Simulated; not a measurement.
# Run report: GaNH3Cl, molecular dynamics (part 1 of 4)

The run: molecular dynamics of GaNH3Cl. Method and program: RKS PBE/def2-SVP.

It belongs to a series of runs on one base structure; here: dynamics from the highest image of the converged band.

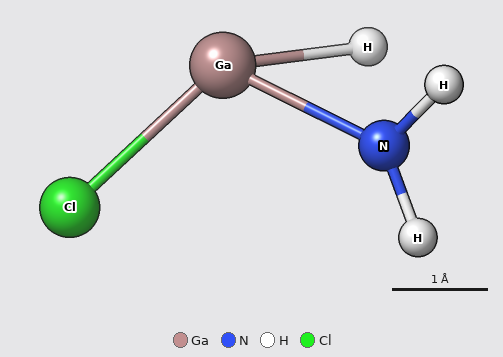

*The structure as given in the input (ball-and-stick view, seen at a tilt). Sticks mark near contacts.*

Bond lengths as drawn: Cl–Ga 2.20 Å, Ga–H 1.67 Å, Ga–N 1.99 Å and H–N 1.03 to 1.04 Å.

## Input file
```yaml
crystal:
  periodic: [false, false, false]
  atoms:
    - { symbol: Ga, position_ang: [0.430679, 0.486287, -0.296874] }
    - { symbol: "N", position_ang: [1.015646, -0.051554, 1.530773] }
    - { symbol: H, position_ang: [0.631813, -0.633105, 2.299692] }
    - { symbol: H, position_ang: [1.796118, 0.510954, 1.903652] }
    - { symbol: H, position_ang: [1.813266, -0.349939, 0.130385] }
    - { symbol: Cl, position_ang: [-1.704325, 0.037356, -0.579927] }
basis:
  gaussian: { orbitals: def2-SVP }
hamiltonian:
  xc: pbe
md:
  timestep: 0.5
  n_steps: 200
  ensemble: nve
  temperature: 100.0
  initial_velocities: maxwell_boltzmann
  seed: 7579
```

Run on 1 thread of Arm Neoverse V1, 24 GiB of memory available, shared host.

Launch command:
```bash
dft run input.yaml --threads 1 --pin off --max-ram 2048MiB --backend cpu --events-out ev --progress --plain --runs-dir out
```

## Output
```
Engine: dft, aarch64-unknown-linux-gnu
Functional definition: PBE
  parameter kappa = 0.804
  parameter beta = 0.06672455060314922
  exchange = pbe_x(kappa = kappa, mu = beta*pi^2/3)
  correlation = pbe_c(beta = beta)
896 factors; their error is unknown
mean field evaluation 1: about -66400.8713 eV, gradient 7.3e1 eV
mean field evaluation 2: about -66318.2746 eV, gradient 1.6e2 eV
mean field evaluation 4: about -66408.5617 eV, gradient 3.5e1 eV
mean field evaluation 8: about -66412.6161 eV, gradient 3.4e-1 eV
mean field evaluation 16: about -66412.5723 eV, gradient 7.5e-4 eV
mean field -66412.57231527 eV, -2440.6170165278 hartree, gradient 4.2e-5 eV, S^2 0.000000; 0 other end points of the search recorded, 0 dependent functions left out
the calculation of the forces begins
reference -66412.57234916 eV, -2440.6170177731 hartree; 29, 29 occupied and 50, 50 virtual orbitals, 896 factors
md step     0: t =     0.00 fs  T =   100.0 K  F+E_penalty+E_count = -66412.57231527 eV  E_kin = 0.051704 eV  conserved = -66412.52061127 eV  (29 SCF iters)
these checks for a lower state are left out or cut short: starts, cluster_reference, orbital_swaps, neighbouring_geometries, increment
896 factors; their error is unknown
mean field -66412.57210983 eV, -2440.6170089779 hartree, gradient 1.0e-5 eV, S^2 0.000000; 0 other end points of the search recorded, 0 dependent functions left out
the calculation of the forces begins
reference -66412.57214370 eV, -2440.6170102226 hartree; 29, 29 occupied and 50, 50 virtual orbitals, 896 factors
md step     1: t =     0.50 fs  T =    99.6 K  F+E_penalty+E_count = -66412.57210983 eV  E_kin = 0.051501 eV  conserved = -66412.52060928 eV  (31 SCF iters)
[... from here on the SCF iterations and repeated set-up lines of each step are left out, up to the last step ...]
md step     2: t =     1.00 fs  T =    98.6 K  F+E_penalty+E_count = -66412.57155396 eV  E_kin = 0.050957 eV  conserved = -66412.52059718 eV  (31 SCF iters)
md step     3: t =     1.50 fs  T =    97.2 K  F+E_penalty+E_count = -66412.57085043 eV  E_kin = 0.050271 eV  conserved = -66412.52057919 eV  (31 SCF iters)
md step     4: t =     2.00 fs  T =    96.2 K  F+E_penalty+E_count = -66412.57029302 eV  E_kin = 0.049732 eV  conserved = -66412.52056097 eV  (31 SCF iters)
md step     5: t =     2.50 fs  T =    96.0 K  F+E_penalty+E_count = -66412.57017717 eV  E_kin = 0.049630 eV  conserved = -66412.52054742 eV  (31 SCF iters)
md step     6: t =     3.00 fs  T =    97.1 K  F+E_penalty+E_count = -66412.57072282 eV  E_kin = 0.050182 eV  conserved = -66412.52054082 eV  (31 SCF iters)
md step     7: t =     3.50 fs  T =    99.6 K  F+E_penalty+E_count = -66412.57203785 eV  E_kin = 0.051498 eV  conserved = -66412.52054012 eV  (31 SCF iters)
md step     8: t =     4.00 fs  T =   103.7 K  F+E_penalty+E_count = -66412.57413462 eV  E_kin = 0.053593 eV  conserved = -66412.52054127 eV  (31 SCF iters)
md step     9: t =     4.50 fs  T =   109.2 K  F+E_penalty+E_count = -66412.57699405 eV  E_kin = 0.056456 eV  conserved = -66412.52053853 eV  (31 SCF iters)
md step    10: t =     5.00 fs  T =   116.3 K  F+E_penalty+E_count = -66412.58065613 eV  E_kin = 0.060130 eV  conserved = -66412.52052628 eV  (31 SCF iters)
md step    11: t =     5.50 fs  T =   125.3 K  F+E_penalty+E_count = -66412.58530911 eV  E_kin = 0.064808 eV  conserved = -66412.52050065 eV  (31 SCF iters)
md step    12: t =     6.00 fs  T =   137.1 K  F+E_penalty+E_count = -66412.59135081 eV  E_kin = 0.070890 eV  conserved = -66412.52046055 eV  (31 SCF iters)
md step    13: t =     6.50 fs  T =   152.8 K  F+E_penalty+E_count = -66412.59940652 eV  E_kin = 0.078999 eV  conserved = -66412.52040747 eV  (31 SCF iters)
md step    14: t =     7.00 fs  T =   174.0 K  F+E_penalty+E_count = -66412.61030642 eV  E_kin = 0.089962 eV  conserved = -66412.52034407 eV  (31 SCF iters)
md step    15: t =     7.50 fs  T =   202.6 K  F+E_penalty+E_count = -66412.62504558 eV  E_kin = 0.104774 eV  conserved = -66412.52027163 eV  (31 SCF iters)
md step    16: t =     8.00 fs  T =   240.9 K  F+E_penalty+E_count = -66412.64476562 eV  E_kin = 0.124578 eV  conserved = -66412.52018770 eV  (31 SCF iters)
md step    17: t =     8.50 fs  T =   291.5 K  F+E_penalty+E_count = -66412.67079621 eV  E_kin = 0.150712 eV  conserved = -66412.52008463 eV  (30 SCF iters)
md step    18: t =     9.00 fs  T =   357.5 K  F+E_penalty+E_count = -66412.70477719 eV  E_kin = 0.184827 eV  conserved = -66412.51995058 eV  (29 SCF iters)
md step    19: t =     9.50 fs  T =   443.0 K  F+E_penalty+E_count = -66412.74884702 eV  E_kin = 0.229073 eV  conserved = -66412.51977360 eV  (30 SCF iters)
md step    20: t =    10.00 fs  T =   553.7 K  F+E_penalty+E_count = -66412.80584098 eV  E_kin = 0.286293 eV  conserved = -66412.51954816 eV  (30 SCF iters)
md step    21: t =    10.50 fs  T =   696.5 K  F+E_penalty+E_count = -66412.87939736 eV  E_kin = 0.360108 eV  conserved = -66412.51928972 eV  (29 SCF iters)
md step    22: t =    11.00 fs  T =   879.5 K  F+E_penalty+E_count = -66412.97377974 eV  E_kin = 0.454723 eV  conserved = -66412.51905682 eV  (28 SCF iters)
md step    23: t =    11.50 fs  T =  1110.3 K  F+E_penalty+E_count = -66413.09307816 eV  E_kin = 0.574081 eV  conserved = -66412.51899683 eV  (29 SCF iters)
md step    24: t =    12.00 fs  T =  1392.1 K  F+E_penalty+E_count = -66413.23916506 eV  E_kin = 0.719750 eV  conserved = -66412.51941535 eV  (28 SCF iters)
md step    25: t =    12.50 fs  T =  1714.9 K  F+E_penalty+E_count = -66413.40749775 eV  E_kin = 0.886670 eV  conserved = -66412.52082755 eV  (28 SCF iters)
md step    26: t =    13.00 fs  T =  2043.3 K  F+E_penalty+E_count = -66413.58028279 eV  E_kin = 1.056466 eV  conserved = -66412.52381673 eV  (29 SCF iters)
md step    27: t =    13.50 fs  T =  2303.9 K  F+E_penalty+E_count = -66413.71954263 eV  E_kin = 1.191208 eV  conserved = -66412.52833497 eV  (27 SCF iters)
md step    28: t =    14.00 fs  T =  2395.5 K  F+E_penalty+E_count = -66413.77073493 eV  E_kin = 1.238552 eV  conserved = -66412.53218294 eV  (27 SCF iters)
md step    29: t =    14.50 fs  T =  2257.1 K  F+E_penalty+E_count = -66413.69726915 eV  E_kin = 1.166993 eV  conserved = -66412.53027658 eV  (27 SCF iters)
md step    30: t =    15.00 fs  T =  1989.2 K  F+E_penalty+E_count = -66413.54862017 eV  E_kin = 1.028504 eV  conserved = -66412.52011653 eV  (27 SCF iters)
md step    31: t =    15.50 fs  T =  1870.2 K  F+E_penalty+E_count = -66413.47882480 eV  E_kin = 0.966965 eV  conserved = -66412.51186026 eV  (28 SCF iters)
md step    32: t =    16.00 fs  T =  2096.4 K  F+E_penalty+E_count = -66413.60152397 eV  E_kin = 1.083940 eV  conserved = -66412.51758411 eV  (27 SCF iters)
md step    33: t =    16.50 fs  T =  2531.6 K  F+E_penalty+E_count = -66413.83814526 eV  E_kin = 1.308939 eV  conserved = -66412.52920596 eV  (27 SCF iters)
md step    34: t =    17.00 fs  T =  2872.5 K  F+E_penalty+E_count = -66414.01906050 eV  E_kin = 1.485202 eV  conserved = -66412.53385831 eV  (28 SCF iters)
md step    35: t =    17.50 fs  T =  2955.0 K  F+E_penalty+E_count = -66414.05927807 eV  E_kin = 1.527853 eV  conserved = -66412.53142548 eV  (27 SCF iters)
md step    36: t =    18.00 fs  T =  2804.6 K  F+E_penalty+E_count = -66413.97702948 eV  E_kin = 1.450082 eV  conserved = -66412.52694710 eV  (29 SCF iters)
md step    37: t =    18.50 fs  T =  2525.2 K  F+E_penalty+E_count = -66413.82889898 eV  E_kin = 1.305620 eV  conserved = -66412.52327908 eV  (29 SCF iters)
md step    38: t =    19.00 fs  T =  2214.3 K  F+E_penalty+E_count = -66413.66583459 eV  E_kin = 1.144880 eV  conserved = -66412.52095455 eV  (29 SCF iters)
md step    39: t =    19.50 fs  T =  1938.2 K  F+E_penalty+E_count = -66413.52177915 eV  E_kin = 1.002124 eV  conserved = -66412.51965522 eV  (27 SCF iters)
md step    40: t =    20.00 fs  T =  1735.7 K  F+E_penalty+E_count = -66413.41642578 eV  E_kin = 0.897443 eV  conserved = -66412.51898292 eV  (29 SCF iters)
md step    41: t =    20.50 fs  T =  1627.9 K  F+E_penalty+E_count = -66413.36035291 eV  E_kin = 0.841692 eV  conserved = -66412.51866058 eV  (29 SCF iters)
md step    42: t =    21.00 fs  T =  1625.3 K  F+E_penalty+E_count = -66413.35887431 eV  E_kin = 0.840336 eV  conserved = -66412.51853820 eV  (28 SCF iters)
md step    43: t =    21.50 fs  T =  1732.2 K  F+E_penalty+E_count = -66413.41418083 eV  E_kin = 0.895617 eV  conserved = -66412.51856399 eV  (29 SCF iters)
md step    44: t =    22.00 fs  T =  1948.2 K  F+E_penalty+E_count = -66413.52606377 eV  E_kin = 1.007288 eV  conserved = -66412.51877571 eV  (30 SCF iters)
md step    45: t =    22.50 fs  T =  2266.8 K  F+E_penalty+E_count = -66413.69132740 eV  E_kin = 1.172009 eV  conserved = -66412.51931862 eV  (29 SCF iters)
md step    46: t =    23.00 fs  T =  2671.3 K  F+E_penalty+E_count = -66413.90163977 eV  E_kin = 1.381150 eV  conserved = -66412.52048933 eV  (29 SCF iters)
md step    47: t =    23.50 fs  T =  3126.5 K  F+E_penalty+E_count = -66414.13928742 eV  E_kin = 1.616515 eV  conserved = -66412.52277240 eV  (29 SCF iters)
md step    48: t =    24.00 fs  T =  3566.2 K  F+E_penalty+E_count = -66414.37061668 eV  E_kin = 1.843877 eV  conserved = -66412.52673920 eV  (27 SCF iters)
md step    49: t =    24.50 fs  T =  3881.7 K  F+E_penalty+E_count = -66414.53941522 eV  E_kin = 2.006989 eV  conserved = -66412.53242612 eV  (27 SCF iters)
md step    50: t =    25.00 fs  T =  3932.3 K  F+E_penalty+E_count = -66414.57069950 eV  E_kin = 2.033154 eV  conserved = -66412.53754528 eV  (27 SCF iters)
md step    51: t =    25.50 fs  T =  3625.8 K  F+E_penalty+E_count = -66414.41028855 eV  E_kin = 1.874675 eV  conserved = -66412.53561380 eV  (28 SCF iters)
md step    52: t =    26.00 fs  T =  3084.8 K  F+E_penalty+E_count = -66414.11650669 eV  E_kin = 1.594956 eV  conserved = -66412.52155027 eV  (27 SCF iters)
md step    53: t =    26.50 fs  T =  2708.2 K  F+E_penalty+E_count = -66413.90824302 eV  E_kin = 1.400261 eV  conserved = -66412.50798164 eV  (27 SCF iters)
md step    54: t =    27.00 fs  T =  2824.6 K  F+E_penalty+E_count = -66413.97492481 eV  E_kin = 1.460428 eV  conserved = -66412.51449711 eV  (27 SCF iters)
md step    55: t =    27.50 fs  T =  3281.6 K  F+E_penalty+E_count = -66414.22731634 eV  E_kin = 1.696694 eV  conserved = -66412.53062231 eV  (27 SCF iters)
md step    56: t =    28.00 fs  T =  3656.5 K  F+E_penalty+E_count = -66414.42750472 eV  E_kin = 1.890539 eV  conserved = -66412.53696612 eV  (27 SCF iters)
md step    57: t =    28.50 fs  T =  3716.3 K  F+E_penalty+E_count = -66414.45502620 eV  E_kin = 1.921458 eV  conserved = -66412.53356775 eV  (28 SCF iters)
md step    58: t =    29.00 fs  T =  3493.8 K  F+E_penalty+E_count = -66414.33413346 eV  E_kin = 1.806448 eV  conserved = -66412.52768519 eV  (29 SCF iters)
md step    59: t =    29.50 fs  T =  3125.5 K  F+E_penalty+E_count = -66414.13909802 eV  E_kin = 1.615994 eV  conserved = -66412.52310363 eV  (27 SCF iters)
md step    60: t =    30.00 fs  T =  2733.8 K  F+E_penalty+E_count = -66413.93388848 eV  E_kin = 1.413463 eV  conserved = -66412.52042500 eV  (29 SCF iters)
md step    61: t =    30.50 fs  T =  2395.9 K  F+E_penalty+E_count = -66413.75792290 eV  E_kin = 1.238769 eV  conserved = -66412.51915377 eV  (29 SCF iters)
md step    62: t =    31.00 fs  T =  2150.8 K  F+E_penalty+E_count = -66413.63075422 eV  E_kin = 1.112072 eV  conserved = -66412.51868173 eV  (30 SCF iters)
md step    63: t =    31.50 fs  T =  2014.5 K  F+E_penalty+E_count = -66413.56011981 eV  E_kin = 1.041558 eV  conserved = -66412.51856135 eV  (30 SCF iters)
md step    64: t =    32.00 fs  T =  1991.6 K  F+E_penalty+E_count = -66413.54829656 eV  E_kin = 1.029747 eV  conserved = -66412.51854992 eV  (30 SCF iters)
md step    65: t =    32.50 fs  T =  2083.1 K  F+E_penalty+E_count = -66413.59565191 eV  E_kin = 1.077055 eV  conserved = -66412.51859706 eV  (30 SCF iters)
md step    66: t =    33.00 fs  T =  2287.2 K  F+E_penalty+E_count = -66413.70140887 eV  E_kin = 1.182585 eV  conserved = -66412.51882433 eV  (30 SCF iters)
md step    67: t =    33.50 fs  T =  2596.2 K  F+E_penalty+E_count = -66413.86186188 eV  E_kin = 1.342342 eV  conserved = -66412.51951939 eV  (29 SCF iters)
md step    68: t =    34.00 fs  T =  2988.2 K  F+E_penalty+E_count = -66414.06617672 eV  E_kin = 1.545038 eV  conserved = -66412.52113914 eV  (29 SCF iters)
md step    69: t =    34.50 fs  T =  3415.0 K  F+E_penalty+E_count = -66414.28994575 eV  E_kin = 1.765699 eV  conserved = -66412.52424683 eV  (29 SCF iters)
md step    70: t =    35.00 fs  T =  3788.5 K  F+E_penalty+E_count = -66414.48794842 eV  E_kin = 1.958808 eV  conserved = -66412.52914048 eV  (28 SCF iters)
md step    71: t =    35.50 fs  T =  3980.3 K  F+E_penalty+E_count = -66414.59264140 eV  E_kin = 2.057995 eV  conserved = -66412.53464682 eV  (27 SCF iters)
md step    72: t =    36.00 fs  T =  3868.5 K  F+E_penalty+E_count = -66414.53639107 eV  E_kin = 2.000172 eV  conserved = -66412.53621866 eV  (27 SCF iters)
md step    73: t =    36.50 fs  T =  3465.7 K  F+E_penalty+E_count = -66414.31955521 eV  E_kin = 1.791895 eV  conserved = -66412.52766024 eV  (27 SCF iters)
md step    74: t =    37.00 fs  T =  3039.5 K  F+E_penalty+E_count = -66414.08495647 eV  E_kin = 1.571557 eV  conserved = -66412.51339901 eV  (27 SCF iters)
md step    75: t =    37.50 fs  T =  2947.1 K  F+E_penalty+E_count = -66414.03582764 eV  E_kin = 1.523790 eV  conserved = -66412.51203793 eV  (27 SCF iters)
md step    76: t =    38.00 fs  T =  3222.3 K  F+E_penalty+E_count = -66414.19132868 eV  E_kin = 1.666047 eV  conserved = -66412.52528163 eV  (27 SCF iters)
md step    77: t =    38.50 fs  T =  3540.2 K  F+E_penalty+E_count = -66414.36503021 eV  E_kin = 1.830433 eV  conserved = -66412.53459678 eV  (28 SCF iters)
md step    78: t =    39.00 fs  T =  3619.9 K  F+E_penalty+E_count = -66414.40527693 eV  E_kin = 1.871636 eV  conserved = -66412.53364119 eV  (27 SCF iters)
md step    79: t =    39.50 fs  T =  3430.4 K  F+E_penalty+E_count = -66414.30201232 eV  E_kin = 1.773659 eV  conserved = -66412.52835373 eV  (27 SCF iters)
md step    80: t =    40.00 fs  T =  3084.3 K  F+E_penalty+E_count = -66414.11844443 eV  E_kin = 1.594714 eV  conserved = -66412.52373049 eV  (29 SCF iters)
md step    81: t =    40.50 fs  T =  2701.0 K  F+E_penalty+E_count = -66413.91758927 eV  E_kin = 1.396534 eV  conserved = -66412.52105536 eV  (30 SCF iters)
md step    82: t =    41.00 fs  T =  2356.4 K  F+E_penalty+E_count = -66413.73816701 eV  E_kin = 1.218336 eV  conserved = -66412.51983056 eV  (30 SCF iters)
md step    83: t =    41.50 fs  T =  2087.7 K  F+E_penalty+E_count = -66413.59869019 eV  E_kin = 1.079399 eV  conserved = -66412.51929100 eV  (30 SCF iters)
md step    84: t =    42.00 fs  T =  1912.1 K  F+E_penalty+E_count = -66413.50759823 eV  E_kin = 0.988650 eV  conserved = -66412.51894823 eV  (29 SCF iters)
md step    85: t =    42.50 fs  T =  1840.5 K  F+E_penalty+E_count = -66413.47026095 eV  E_kin = 0.951622 eV  conserved = -66412.51863913 eV  (30 SCF iters)
md step    86: t =    43.00 fs  T =  1881.9 K  F+E_penalty+E_count = -66413.49141747 eV  E_kin = 0.972997 eV  conserved = -66412.51842021 eV  (29 SCF iters)
md step    87: t =    43.50 fs  T =  2042.1 K  F+E_penalty+E_count = -66413.57431452 eV  E_kin = 1.055836 eV  conserved = -66412.51847862 eV  (30 SCF iters)
md step    88: t =    44.00 fs  T =  2318.5 K  F+E_penalty+E_count = -66413.71784283 eV  E_kin = 1.198736 eV  conserved = -66412.51910640 eV  (30 SCF iters)
md step    89: t =    44.50 fs  T =  2691.2 K  F+E_penalty+E_count = -66413.91215740 eV  E_kin = 1.391439 eV  conserved = -66412.52071816 eV  (29 SCF iters)
md step    90: t =    45.00 fs  T =  3111.9 K  F+E_penalty+E_count = -66414.13278325 eV  E_kin = 1.608967 eV  conserved = -66412.52381598 eV  (29 SCF iters)
md step    91: t =    45.50 fs  T =  3492.1 K  F+E_penalty+E_count = -66414.33423100 eV  E_kin = 1.805559 eV  conserved = -66412.52867212 eV  (29 SCF iters)
md step    92: t =    46.00 fs  T =  3702.8 K  F+E_penalty+E_count = -66414.44877523 eV  E_kin = 1.914521 eV  conserved = -66412.53425385 eV  (29 SCF iters)
md step    93: t =    46.50 fs  T =  3616.9 K  F+E_penalty+E_count = -66414.40655241 eV  E_kin = 1.870088 eV  conserved = -66412.53646490 eV  (28 SCF iters)
md step    94: t =    47.00 fs  T =  3227.4 K  F+E_penalty+E_count = -66414.19801011 eV  E_kin = 1.668700 eV  conserved = -66412.52930979 eV  (28 SCF iters)
md step    95: t =    47.50 fs  T =  2771.4 K  F+E_penalty+E_count = -66413.94845062 eV  E_kin = 1.432906 eV  conserved = -66412.51554483 eV  (28 SCF iters)
md step    96: t =    48.00 fs  T =  2605.2 K  F+E_penalty+E_count = -66413.85905245 eV  E_kin = 1.347009 eV  conserved = -66412.51204362 eV  (27 SCF iters)
md step    97: t =    48.50 fs  T =  2817.2 K  F+E_penalty+E_count = -66413.97980494 eV  E_kin = 1.456583 eV  conserved = -66412.52322194 eV  (28 SCF iters)
md step    98: t =    49.00 fs  T =  3133.5 K  F+E_penalty+E_count = -66414.15290355 eV  E_kin = 1.620120 eV  conserved = -66412.53278372 eV  (27 SCF iters)
md step    99: t =    49.50 fs  T =  3270.0 K  F+E_penalty+E_count = -66414.22380333 eV  E_kin = 1.690731 eV  conserved = -66412.53307236 eV  (28 SCF iters)
md step   100: t =    50.00 fs  T =  3161.5 K  F+E_penalty+E_count = -66414.16343749 eV  E_kin = 1.634619 eV  conserved = -66412.52881841 eV  (29 SCF iters)
md step   101: t =    50.50 fs  T =  2887.9 K  F+E_penalty+E_count = -66414.01793854 eV  E_kin = 1.493176 eV  conserved = -66412.52476219 eV  (30 SCF iters)
md step   102: t =    51.00 fs  T =  2549.3 K  F+E_penalty+E_count = -66413.84029099 eV  E_kin = 1.318083 eV  conserved = -66412.52220787 eV  (29 SCF iters)
md step   103: t =    51.50 fs  T =  2215.4 K  F+E_penalty+E_count = -66413.66623073 eV  E_kin = 1.145455 eV  conserved = -66412.52077607 eV  (30 SCF iters)
md step   104: t =    52.00 fs  T =  1927.7 K  F+E_penalty+E_count = -66413.51658317 eV  E_kin = 0.996698 eV  conserved = -66412.51988491 eV  (30 SCF iters)
md step   105: t =    52.50 fs  T =  1712.5 K  F+E_penalty+E_count = -66413.40464570 eV  E_kin = 0.885438 eV  conserved = -66412.51920733 eV  (30 SCF iters)
md step   106: t =    53.00 fs  T =  1589.9 K  F+E_penalty+E_count = -66413.34069627 eV  E_kin = 0.822039 eV  conserved = -66412.51865749 eV  (29 SCF iters)
md step   107: t =    53.50 fs  T =  1576.0 K  F+E_penalty+E_count = -66413.33313386 eV  E_kin = 0.814846 eV  conserved = -66412.51828808 eV  (31 SCF iters)
md step   108: t =    54.00 fs  T =  1681.4 K  F+E_penalty+E_count = -66413.38755480 eV  E_kin = 0.869327 eV  conserved = -66412.51822794 eV  (31 SCF iters)
md step   109: t =    54.50 fs  T =  1907.1 K  F+E_penalty+E_count = -66413.50469467 eV  E_kin = 0.986023 eV  conserved = -66412.51867189 eV  (30 SCF iters)
```

Cost: the PBE/def2-SVP dynamics run behind this (6 atoms in its input) took 6.8 min on one thread of Arm Neoverse V1. The machine was shared, and the program was a development build.
